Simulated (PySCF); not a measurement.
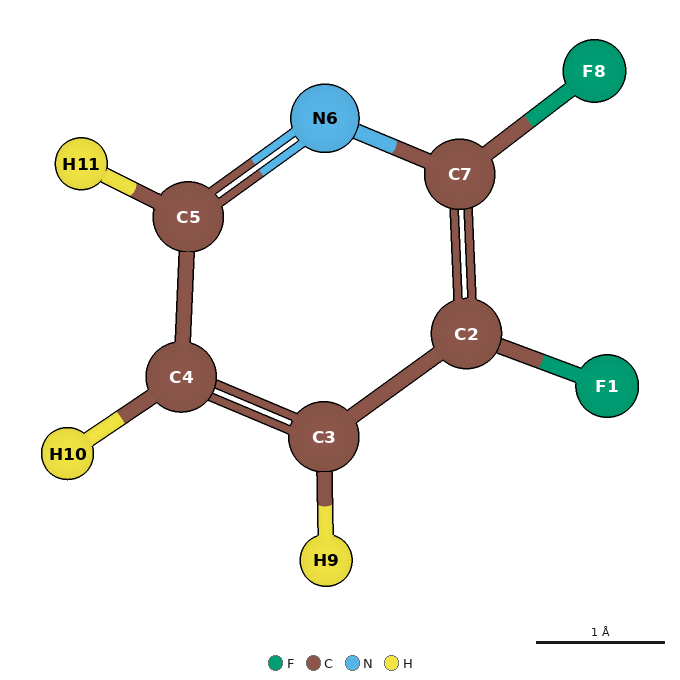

Orthographic view with a scale bar. The computed structure is the end point of a GFN2-xTB optimisation. No frequency run is at hand to confirm it as a minimum.

Reconstruct the coordinates (Å) as seen: x to the right, y up, z towards the viewer, origin at the mean of the atomic positions.

```xyz
11
C5H3F2N
F    2.18  -0.68  -1.20
C    1.08  -0.27  -0.56
C   -0.04  -1.08  -0.50
C   -1.16  -0.61   0.17
C   -1.11   0.65   0.75
N   -0.03   1.42   0.70
C    1.02   0.98   0.06
F    2.08   1.79   0.03
H   -0.02  -2.05  -0.98
H   -2.05  -1.21   0.24
H   -1.94   1.06   1.29
```

Timing: the TDDFT CAM-B3LYP/def2-SVPD run behind this (11 atoms in its input) took 36 s (wall time) on one thread (processor not recorded).
